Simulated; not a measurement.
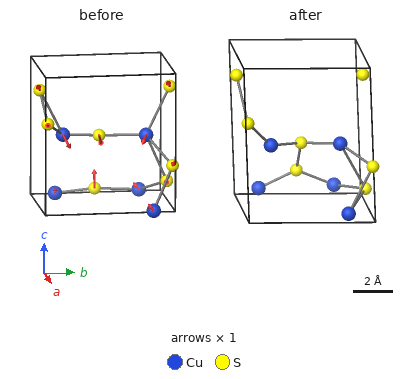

The structure of solid Cu2S3 (a generated structure, set up in P1) (coarse preliminary run) before (left) and after (right) a relaxation, at one scale. The red arrows give the displacements (the part carried along by the change of the cell is left out), at their true length.

The picture is a ball-and-stick view of the cell of the calculation, seen slightly off an axis.

Computed with DFT PBE, scalar-relativistic, plane waves, PAW. Settings: plane-wave cutoff 420 eV; k-point mesh 6 × 4 × 4; occupations gaussian; smearing width 0.2 eV; no spin polarisation; cell and atoms relaxed; force threshold 0.025 eV/Å; at most 60 steps.

Question: What changed between the two?

Answer: The run was cut off at its time limit before the relaxation converged, so the last structure is only a point on the way. The energy falls by 514 meV per atom in 7 geometry steps. The largest force component goes from 4.6 to 0.75 eV/Å. Pressure: 2.12 GPa at the start and 0.45 GPa at the end. The atom that moves furthest relative to the cell is an S atom (1.04 Å along +c). By element the largest moves are S 1.04 Å, Cu 0.88 Å. Cell: a 4.252 → 4.351 Å (+2.3 %), b 6.788 → 6.612 Å (−2.6 %), c 7.356 → 8.094 Å (+10.0 %), α 91.0° → 93.8°, β 89.3° → 99.0°, γ 89.9° → 90.4°. Volume +8.1 %. Near-neighbour distances that change, for instance: S–S 3.933 → 2.075 Å, Cu–S 2.795 → 4.180 Å, Cu–S 2.827 → 4.048 Å, Cu–S 3.013 → 4.162 Å. New bonds form, among them: S–S (3.93 → 2.08 Å). Bond angles that change, for instance: Cu–S–Cu 171.0° → 108.2°, Cu–S–S 72.7° → 117.6°, Cu–S–Cu 170.2° → 129.0°. The space group stays P1 (No. 1).

The PBE cell relaxation behind this (10 atoms in its input) was stopped at its time limit after 8.1 min of wall time on one thread of Intel Xeon Platinum 8375C (Ice Lake), with a peak memory of 0.94 GiB. Command: `dft run input.yaml --threads 1 --pin off --max-ram 2560MiB --backend cpu --events-out ev --progress --plain --runs-dir out`. The host was shared, and the program was a development build.
